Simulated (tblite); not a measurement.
Run report: C₃H₁₅N₂PSi₂, geometry relaxation (part 1 of 3)

- system: C₃H₁₅N₂PSi₂
- method: GFN2-xTB geometry optimisation, gas phase (tblite 0.8.0)

It belongs to a series of runs on one base structure; here: constitutional isomer.

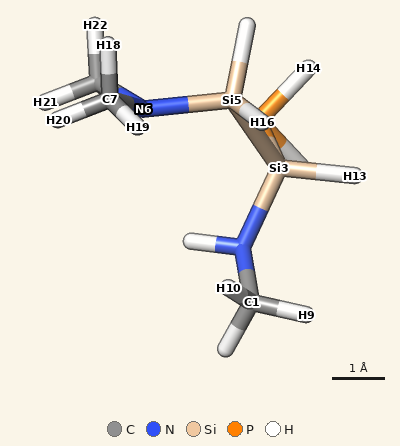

The starting structure (stick view, seen at a tilt; atoms are numbered from 1 in the order of the input).

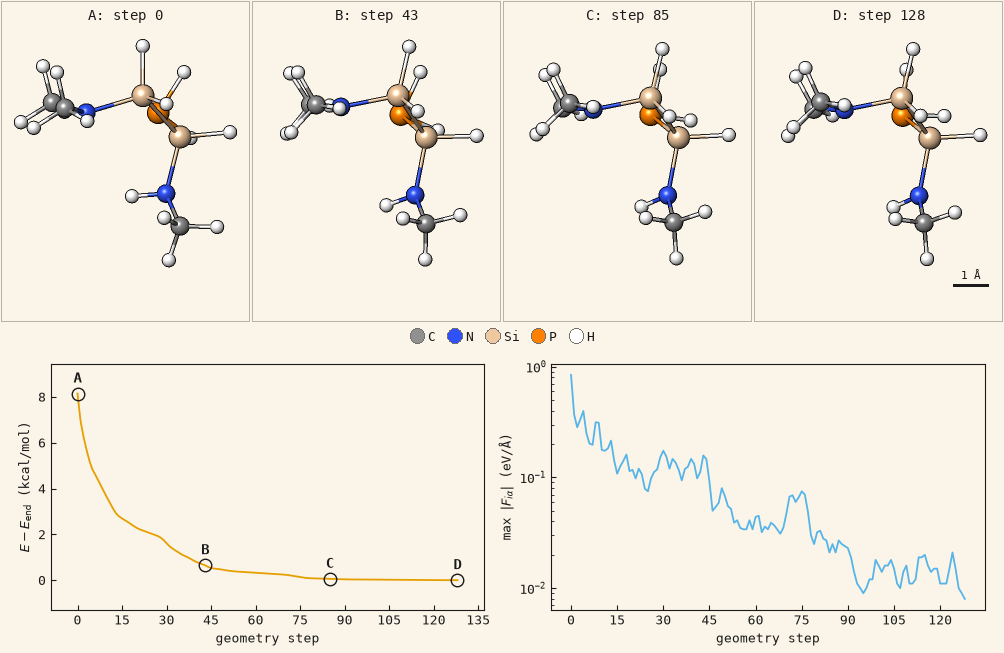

Frames of the relaxation (ball-and-stick view, seen at a tilt) above the curves, on which the letters mark them (steps are counted from 0).

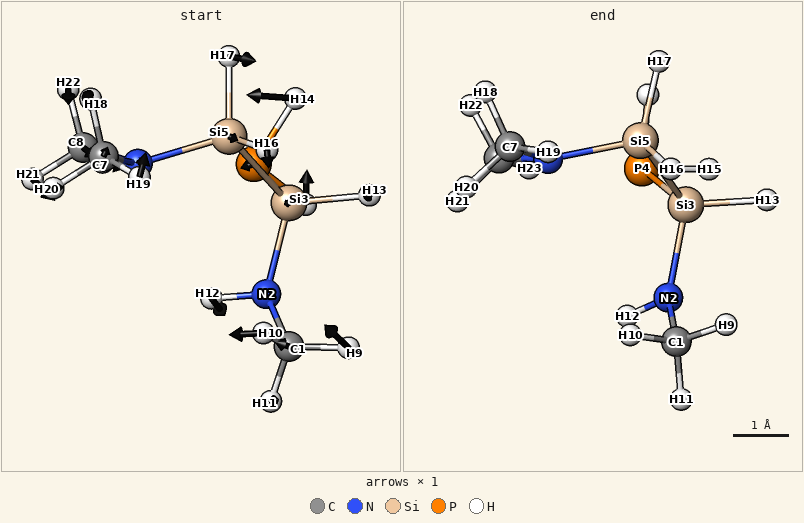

Before (left) and after (right) the relaxation, at one scale (ball-and-stick view, seen at a tilt). The black arrows give the displacements, at true length. Over 128 geometry steps the energy falls by 8.15 kcal/mol. Largest force component: 0.84 eV/Å at the start, 0.008 eV/Å at the end. The largest move after the best rigid fit is that of H14, 0.95 Å. Largest moves by element: H 0.95 Å, C 0.33 Å, P 0.27 Å, Si 0.20 Å, N 0.17 Å. Among the contacts that change: P4–H14 1.416 → 1.380 Å, Si3–Si5 2.361 → 2.326 Å, P4–H15 1.410 → 1.377 Å, Si5–N6 1.749 → 1.723 Å. Among the angles that change: Si3–N2–H12 108.3° → 118.2°, N6–Si5–H17 107.5° → 114.3°, N2–Si3–H13 109.3° → 104.1°. (Atoms are counted from 1 in the order of the input.)

The input that produced these results follows, with the program's output.

The input
```
{"job": {"kind": "relax", "xc": "GFN2-xTB", "basis": "xTB"}, "charge": 0, "multiplicity": 1}
C      2.802000    -0.806000    -1.003200
N      2.051500     0.451900    -0.909800
Si     1.400100     1.060800     0.555500
P      0.746000     3.124100    -0.008200
Si    -0.413900    -0.207500     1.376200
N     -1.477500    -0.757600     0.101800
C     -2.234100    -1.998900     0.279700
C     -2.307700     0.200100    -0.631900
H      3.666300    -0.815900    -0.332800
H      2.155400    -1.667400    -0.767500
H      3.164200    -0.927100    -2.025900
H      1.316500     0.443000    -1.603900
H      2.476800     1.171000     1.560300
H      0.651200     3.630900     1.310600
H      2.035900     3.645400    -0.238800
H      0.107000    -1.423400     2.050600
H     -1.235400     0.567500     2.338100
H     -3.068800    -1.873400     0.984200
H     -1.596400    -2.806600     0.667000
H     -2.634200    -2.358700    -0.664500
H     -2.729200    -0.255700    -1.539300
H     -3.148800     0.559700    -0.021300
H     -1.731500     1.070900    -0.962800
```

The first line tells a small driver script what to run in tblite; the rest is the geometry in Å.

Command:
```bash
OMP_NUM_THREADS=1 python <driver script> task.json out
```

The program's output
```
step      E/eV     max force
  0    -704.91364    0.968
  1    -704.96462    0.458
  2    -704.99474    0.398
  3    -705.01917    0.522
  4    -705.04063    0.517
  5    -705.05696    0.261
  6    -705.06725    0.267
  7    -705.07832    0.308
  8    -705.08957    0.399
  9    -705.10083    0.330
 10    -705.11117    0.234
 11    -705.12119    0.237
 12    -705.13179    0.303
 13    -705.14053    0.252
 14    -705.14611    0.149
 15    -705.15003    0.155
 16    -705.15335    0.144
 17    -705.15687    0.152
 18    -705.16073    0.174
 19    -705.16453    0.151
 20    -705.16797    0.166
 21    -705.17074    0.115
 22    -705.17280    0.125
 23    -705.17471    0.123
 24    -705.17677    0.121
 25    -705.17888    0.114
 26    -705.18091    0.120
 27    -705.18311    0.120
 28    -705.18619    0.164
 29    -705.19087    0.231
 30    -705.19686    0.228
 31    -705.20251    0.160
 32    -705.20702    0.139
 33    -705.21059    0.157
 34    -705.21417    0.176
 35    -705.21777    0.161
 36    -705.22071    0.102
 37    -705.22310    0.120
 38    -705.22609    0.162
 39    -705.22930    0.199
 40    -705.23233    0.164
 41    -705.23447    0.100
 42    -705.23653    0.124
 43    -705.23863    0.176
 44    -705.24166    0.161
 45    -705.24369    0.094
 46    -705.24477    0.071
 47    -705.24540    0.071
 48    -705.24606    0.082
 49    -705.24695    0.090
 50    -705.24802    0.076
 51    -705.24896    0.067
 52    -705.24965    0.060
 53    -705.25017    0.047
 54    -705.25062    0.054
 55    -705.25098    0.042
 56    -705.25129    0.041
 57    -705.25162    0.048
 58    -705.25200    0.060
 59    -705.25239    0.046
 60    -705.25274    0.052
 61    -705.25306    0.049
 62    -705.25341    0.045
 63    -705.25383    0.043
 64    -705.25425    0.043
 65    -705.25463    0.041
 66    -705.25497    0.048
 67    -705.25528    0.051
 68    -705.25561    0.042
 69    -705.25598    0.043
 70    -705.25647    0.067
 71    -705.25717    0.088
 72    -705.25811    0.087
 73    -705.25912    0.066
 74    -705.26013    0.072
 75    -705.26114    0.088
 76    -705.26189    0.089
 77    -705.26260    0.063
 78    -705.26302    0.036
 79    -705.26325    0.030
 80    -705.26343    0.034
 81    -705.26366    0.037
 82    -705.26391    0.036
 83    -705.26412    0.036
 84    -705.26430    0.029
 85    -705.26446    0.031
 86    -705.26461    0.029
 87    -705.26477    0.029
 88    -705.26494    0.026
 89    -705.26509    0.025
 90    -705.26522    0.027
 91    -705.26531    0.023
 92    -705.26537    0.017
 93    -705.26541    0.013
 94    -705.26545    0.010
 95    -705.26548    0.011
 96    -705.26550    0.010
 97    -705.26553    0.012
 98    -705.26557    0.015
 99    -705.26562    0.021
100    -705.26568    0.019
101    -705.26572    0.014
102    -705.26575    0.016
103    -705.26580    0.016
104    -705.26585    0.022
105    -705.26591    0.018
106    -705.26596    0.013
107    -705.26599    0.012
108    -705.26602    0.017
109    -705.26606    0.020
110    -705.26610    0.014
111    -705.26614    0.013
112    -705.26618    0.014
113    -705.26624    0.022
114    -705.26632    0.026
115    -705.26640    0.029
116    -705.26645    0.021
117    -705.26650    0.015
118    -705.26654    0.017
119    -705.26658    0.016
120    -705.26661    0.012
121    -705.26664    0.013
122    -705.26667    0.015
123    -705.26671    0.020
124    -705.26675    0.025
125    -705.26680    0.021
126    -705.26683    0.013
127    -705.26684    0.013
128    -705.26685    0.009
```

Trajectory as extended XYZ (Å, eV, eV/Å), 21 of the 129 frames kept, from step=0 to step=128
```
23
Properties=species:S:1:pos:R:3:forces:R:3 step=0 energy=-704.91364
C     2.8020   -0.8060   -1.0032   -0.4360   0.1200  -0.0220
N     2.0515    0.4519   -0.9098    0.5910  -0.6320  -0.3100
Si    1.4001    1.0608    0.5555   -0.4610  -0.1170   0.8430
P     0.7460    3.1241   -0.0082    0.1730   0.6500   0.1070
Si   -0.4139   -0.2075    1.3762   -0.0520   0.1340  -0.1460
N    -1.4775   -0.7576    0.1018   -0.5350  -0.3330  -0.2790
C    -2.2341   -1.9989    0.2797    0.4040  -0.0900   0.4370
C    -2.3077    0.2001   -0.6319    0.2500   0.0580   0.0220
H     3.6663   -0.8159   -0.3328   -0.3360   0.2060  -0.0330
H     2.1554   -1.6674   -0.7675    0.2240   0.1310   0.0350
H     3.1642   -0.9271   -2.0259    0.0140   0.0420   0.0450
H     1.3165    0.4430   -1.6039    0.1310   0.0470  -0.3420
H     2.4768    1.1710    1.5603    0.0770  -0.1300  -0.1260
H     0.6512    3.6309    1.3106    0.1890  -0.3050  -0.5750
H     2.0359    3.6454   -0.2388   -0.5020  -0.1840   0.2470
H     0.1070   -1.4234    2.0506   -0.2420   0.1720  -0.1690
H    -1.2354    0.5675    2.3381    0.1480  -0.1090   0.1240
H    -3.0688   -1.8734    0.9842    0.0560   0.0240  -0.1250
H    -1.5964   -2.8066    0.6670   -0.0140   0.4350  -0.0040
H    -2.6342   -2.3587   -0.6645   -0.0380   0.1800  -0.2080
H    -2.7292   -0.2557   -1.5393    0.1620  -0.0970   0.2480
H    -3.1488    0.5597   -0.0213    0.1000  -0.0480  -0.0520
H    -1.7315    1.0709   -0.9628    0.0990  -0.1540   0.2830
23
Properties=species:S:1:pos:R:3:forces:R:3 step=6 energy=-705.06725
C     2.7765   -0.8048   -1.0066   -0.0030  -0.0140   0.1000
N     2.0408    0.4381   -0.8986    0.0180  -0.1260  -0.1660
Si    1.3583    1.0503    0.5728   -0.0030   0.0800  -0.0740
P     0.7240    3.1416   -0.0372    0.1090  -0.0510   0.0740
Si   -0.4490   -0.1941    1.3501    0.1330   0.1060   0.1650
N    -1.4937   -0.7732    0.0958   -0.0110   0.0400   0.0470
C    -2.2303   -2.0016    0.2876    0.0540   0.0130   0.0610
C    -2.2913    0.1945   -0.6222    0.0040   0.0410  -0.0330
H     3.6177   -0.7752   -0.3221    0.0690   0.0170   0.1040
H     2.1685   -1.6827   -0.7568   -0.0140   0.0240  -0.0320
H     3.1642   -0.9230   -2.0222   -0.0610   0.0420   0.0990
H     1.3722    0.4679   -1.6553   -0.0240   0.2020  -0.1730
H     2.4878    1.1373    1.5326   -0.1180  -0.0880  -0.1470
H     0.6874    3.6002    1.2657   -0.1000  -0.0520  -0.0070
H     2.0039    3.6346   -0.1943   -0.0190  -0.0510  -0.0630
H     0.0538   -1.3982    2.0133   -0.0370  -0.1410  -0.0090
H    -1.2086    0.5466    2.3719   -0.0450   0.0280   0.1450
H    -3.0730   -1.8737    0.9770   -0.0150  -0.0300  -0.0050
H    -1.5631   -2.7615    0.6885   -0.0610  -0.0030  -0.0200
H    -2.6271   -2.3303   -0.6746    0.0370  -0.1080   0.0000
H    -2.7011   -0.2755   -1.5187    0.0490   0.0690  -0.0990
H    -3.1364    0.5562   -0.0241   -0.0150   0.0100   0.0160
H    -1.6863    1.0535   -0.9083    0.0550  -0.0090   0.0170
23
Properties=species:S:1:pos:R:3:forces:R:3 step=13 energy=-705.14053
C     2.7531   -0.7991   -0.9862   -0.0180   0.0410  -0.0660
N     1.9991    0.4334   -0.9492    0.0220   0.0340   0.0290
Si    1.3059    1.0334    0.5131   -0.0450   0.1650  -0.0180
P     0.7187    3.1468   -0.0602   -0.0920  -0.2150  -0.0950
Si   -0.4657   -0.1793    1.4062    0.0160  -0.0430   0.0860
N    -1.5019   -0.7538    0.1461    0.0180  -0.0350  -0.0530
C    -2.2183   -1.9951    0.3061   -0.0310  -0.0610   0.0190
C    -2.2613    0.2084   -0.6126   -0.0080   0.0530  -0.0130
H     3.5711   -0.7342   -0.2696   -0.0580   0.0260   0.0090
H     2.1637   -1.6898   -0.7413   -0.1010   0.0700  -0.0090
H     3.1721   -0.9226   -1.9808    0.1040  -0.0870  -0.0730
H     1.4519    0.5776   -1.7878    0.0740  -0.0770   0.0170
H     2.4581    1.0559    1.4425   -0.0470  -0.0050  -0.0310
H     0.6487    3.5487    1.2529   -0.0060   0.0520   0.0830
H     2.0064    3.6076   -0.2025    0.0700   0.0250   0.0360
H    -0.0061   -1.4476    1.9803    0.0630  -0.0130   0.0910
H    -1.1965    0.5380    2.4824    0.0640  -0.0590  -0.0220
H    -3.0830   -1.8897    0.9672   -0.0830  -0.0150   0.0540
H    -1.5546   -2.7488    0.7170    0.0290  -0.0180   0.0900
H    -2.5775   -2.3500   -0.6602    0.0120   0.0280  -0.1060
H    -2.6313   -0.2353   -1.5394    0.0630  -0.0570  -0.0360
H    -3.1286    0.5650   -0.0470   -0.0630   0.0900  -0.0210
H    -1.6291    1.0573   -0.8627    0.0170   0.1010   0.0300
23
Properties=species:S:1:pos:R:3:forces:R:3 step=19 energy=-705.16453
C     2.7449   -0.7907   -0.9939   -0.0220   0.0100   0.0310
N     2.0023    0.4476   -0.9719    0.0380   0.0670  -0.0560
Si    1.2787    1.0326    0.4853    0.0060  -0.1040  -0.0650
P     0.7071    3.1333   -0.0741   -0.1140   0.0270  -0.0960
Si   -0.4592   -0.1995    1.4295   -0.0300  -0.0340  -0.0170
N    -1.5107   -0.7493    0.1674   -0.0430   0.0330   0.0780
C    -2.2241   -1.9988    0.3140   -0.0010   0.0550  -0.0080
C    -2.2474    0.2247   -0.6091    0.0320  -0.0290   0.0320
H     3.5341   -0.7176   -0.2486    0.0150  -0.0800   0.0250
H     2.1218   -1.6569   -0.7503   -0.0160  -0.0450  -0.0250
H     3.2017   -0.9482   -1.9715   -0.0270   0.0390   0.0400
H     1.4970    0.5941   -1.8331   -0.0500   0.0160  -0.0120
H     2.4302    1.0303    1.4042    0.0620   0.0340   0.0780
H     0.6228    3.5368    1.2403   -0.0200   0.0150   0.0380
H     1.9993    3.5922   -0.1941    0.0400   0.0150   0.0210
H     0.0048   -1.4695    2.0115    0.0310   0.0700   0.0030
H    -1.1710    0.5124    2.5231    0.0660  -0.0560  -0.0320
H    -3.1038   -1.9061    0.9631   -0.0170   0.0170  -0.0820
H    -1.5601   -2.7416    0.7518   -0.0320   0.0320  -0.0330
H    -2.5499   -2.3493   -0.6697    0.0040  -0.0040   0.0630
H    -2.5749   -0.2269   -1.5508    0.0300   0.0470   0.0300
H    -3.1360    0.5933   -0.0779    0.0240  -0.0710  -0.0420
H    -1.6124    1.0840   -0.8310    0.0220  -0.0550   0.0280
23
Properties=species:S:1:pos:R:3:forces:R:3 step=26 energy=-705.18091
C     2.7317   -0.7878   -0.9956    0.0160  -0.0310  -0.0050
N     2.0271    0.4750   -0.9999   -0.0510  -0.0830   0.0700
Si    1.2786    1.0320    0.4604    0.0150  -0.0580   0.0130
P     0.6824    3.1279   -0.0945    0.0080   0.0620   0.0100
Si   -0.4381   -0.2148    1.4343    0.0100   0.0080  -0.0390
N    -1.5267   -0.7446    0.2013    0.0270  -0.0040  -0.0160
C    -2.2397   -1.9932    0.3205    0.0060   0.0260  -0.0270
C    -2.2292    0.2310   -0.5998    0.0130  -0.0350  -0.0010
H     3.5006   -0.7528   -0.2255   -0.0230   0.0170   0.0100
H     2.0817   -1.6419   -0.7746   -0.0380   0.0180  -0.0590
H     3.2166   -0.9516   -1.9573   -0.0100   0.0010  -0.0070
H     1.5048    0.6020   -1.8576    0.0340   0.0140   0.0570
H     2.4187    1.0404    1.4023    0.0170   0.0390  -0.0110
H     0.5839    3.5281    1.2241   -0.0470  -0.0250  -0.0270
H     1.9819    3.5815   -0.1813   -0.0230   0.0280  -0.0200
H     0.0450   -1.4638    2.0387    0.0300  -0.0260  -0.0650
H    -1.1228    0.4790    2.5461    0.0060   0.0560   0.0500
H    -3.1477   -1.9028    0.9305    0.0470  -0.0080  -0.0200
H    -1.5783   -2.7290    0.7720   -0.0980  -0.0070   0.0400
H    -2.5317   -2.3480   -0.6721    0.0130   0.0100   0.0130
H    -2.5161   -0.2118   -1.5582    0.0400   0.0030  -0.0060
H    -3.1462    0.5844   -0.1092    0.0560   0.0040  -0.0090
H    -1.5813    1.0880   -0.7905   -0.0470  -0.0080   0.0470
23
Properties=species:S:1:pos:R:3:forces:R:3 step=32 energy=-705.20702
C     2.6983   -0.8132   -1.0045   -0.0830   0.0050   0.0260
N     2.0324    0.4674   -0.9938    0.0490   0.0590   0.0420
Si    1.2826    1.0463    0.4503   -0.0130   0.0200   0.0620
P     0.6386    3.1264   -0.1398    0.0530  -0.0990   0.0440
Si   -0.4001   -0.2236    1.4498    0.0070  -0.0380   0.0360
N    -1.5213   -0.7522    0.2473    0.0170   0.0010   0.0160
C    -2.2681   -1.9818    0.3262    0.0150  -0.0310   0.0420
C    -2.1757    0.2256   -0.5856    0.0250   0.0600   0.0090
H     3.4018   -0.8352   -0.1744    0.0180  -0.0350  -0.0390
H     1.9917   -1.6387   -0.8697    0.0400  -0.0850  -0.0620
H     3.2409   -0.9466   -1.9418   -0.0170  -0.0220   0.0850
H     1.5454    0.6370   -1.8603   -0.0380   0.0340  -0.0820
H     2.4248    1.1073    1.3937   -0.0200   0.0240  -0.0410
H     0.4563    3.4875    1.1841    0.0430   0.0410  -0.0970
H     1.9354    3.6029   -0.1777   -0.1080   0.0580   0.0620
H     0.1453   -1.4716    1.9957   -0.0250  -0.0720  -0.0330
H    -1.0061    0.4649    2.6184   -0.0200  -0.0340  -0.0570
H    -3.2225   -1.8698    0.8534   -0.0120   0.0970   0.0130
H    -1.6821   -2.7303    0.8499    0.0430  -0.0320   0.0130
H    -2.4866   -2.3387   -0.6843    0.0330  -0.0370   0.0090
H    -2.3659   -0.1820   -1.5835    0.0260  -0.0260   0.0280
H    -3.1343    0.5460   -0.1615   -0.0330  -0.0070  -0.0060
H    -1.5355    1.0995   -0.6780   -0.0010   0.1200  -0.0700
23
Properties=species:S:1:pos:R:3:forces:R:3 step=38 energy=-705.22609
C     2.6607   -0.8311   -1.0063    0.0330  -0.0460  -0.0280
N     2.0345    0.4682   -0.9867    0.0060  -0.0520  -0.0420
Si    1.2865    1.0443    0.4574   -0.0080   0.0780  -0.0100
P     0.6129    3.0998   -0.1672   -0.0670  -0.0390  -0.0720
Si   -0.3646   -0.2494    1.4646   -0.0350  -0.0270   0.1170
N    -1.5110   -0.7500    0.2778    0.0300   0.0350   0.0000
C    -2.2791   -1.9712    0.3392    0.0390   0.0530   0.0010
C    -2.1338    0.2368   -0.5736   -0.0040  -0.0130  -0.0150
H     3.3300   -0.9036   -0.1521   -0.0390  -0.0170   0.0440
H     1.9416   -1.6557   -0.9503   -0.0270   0.0190   0.0200
H     3.2526   -0.9503   -1.9119    0.0260   0.0090  -0.0690
H     1.5710    0.6704   -1.8620    0.0060   0.0060   0.0100
H     2.4312    1.1628    1.3805    0.0650  -0.0050   0.0520
H     0.3810    3.4824    1.1332   -0.0540   0.0370   0.0720
H     1.8744    3.6456   -0.1547    0.0470   0.0330  -0.0050
H     0.2008   -1.5141    1.9551   -0.0620  -0.0120  -0.0010
H    -0.9456    0.4427    2.6514    0.0170  -0.1250  -0.1010
H    -3.2607   -1.8154    0.8043    0.0360   0.0080   0.0010
H    -1.7433   -2.7297    0.9060    0.0180   0.1090   0.0170
H    -2.4426   -2.3469   -0.6759   -0.0060  -0.0050   0.0200
H    -2.2539   -0.1663   -1.5839   -0.0110   0.0040  -0.0190
H    -3.1265    0.5198   -0.2025    0.0110   0.0020  -0.0040
H    -1.5207    1.1378   -0.6284   -0.0220  -0.0520   0.0130
23
Properties=species:S:1:pos:R:3:forces:R:3 step=45 energy=-705.24369
C     2.6235   -0.8614   -1.0193   -0.0050   0.0010   0.0140
N     2.0342    0.4561   -0.9820    0.0100  -0.0170  -0.0070
Si    1.3066    1.0594    0.4647    0.0070  -0.0840  -0.0270
P     0.5731    3.0831   -0.1987   -0.0720  -0.0230  -0.0490
Si   -0.3140   -0.2857    1.4797    0.0170   0.0120  -0.0650
N    -1.4907   -0.7293    0.3038    0.0110  -0.0110  -0.0660
C    -2.2747   -1.9358    0.3573   -0.0050  -0.0140   0.0270
C    -2.0883    0.2474   -0.5708   -0.0120   0.0220  -0.0240
H     3.2238   -0.9895   -0.1204   -0.0050  -0.0150  -0.0240
H     1.8775   -1.6653   -1.0424   -0.0050   0.0580  -0.0140
H     3.2725   -0.9611   -1.8915   -0.0260   0.0100   0.0370
H     1.6123    0.7053   -1.8665    0.0010  -0.0130   0.0460
H     2.4596    1.2138    1.3788    0.0140  -0.0040   0.0120
H     0.2548    3.4815    1.0822   -0.0170  -0.0130   0.0240
H     1.8033    3.6952   -0.1407    0.0450   0.0200   0.0160
H     0.2189   -1.5837    1.9186    0.0070   0.0260  -0.0080
H    -0.8940    0.3502    2.6810   -0.0220   0.0010   0.0910
H    -3.2794   -1.7454    0.7538    0.0070  -0.0050   0.0290
H    -1.7838   -2.6666    0.9931    0.0030  -0.0070  -0.0090
H    -2.3884   -2.3530   -0.6497    0.0340  -0.0010   0.0420
H    -2.1360   -0.1457   -1.5927   -0.0060   0.0420   0.0080
H    -3.1107    0.4904   -0.2549    0.0150   0.0100  -0.0070
H    -1.5049    1.1672   -0.5693    0.0050   0.0030  -0.0460
```

Cost: the GFN2-xTB geometry optimisation behind this (23 atoms in its input) needed 1.2 s (wall time) on one thread of Arm Neoverse V2, with a peak memory of 0.18 GiB. The host was shared with other jobs.
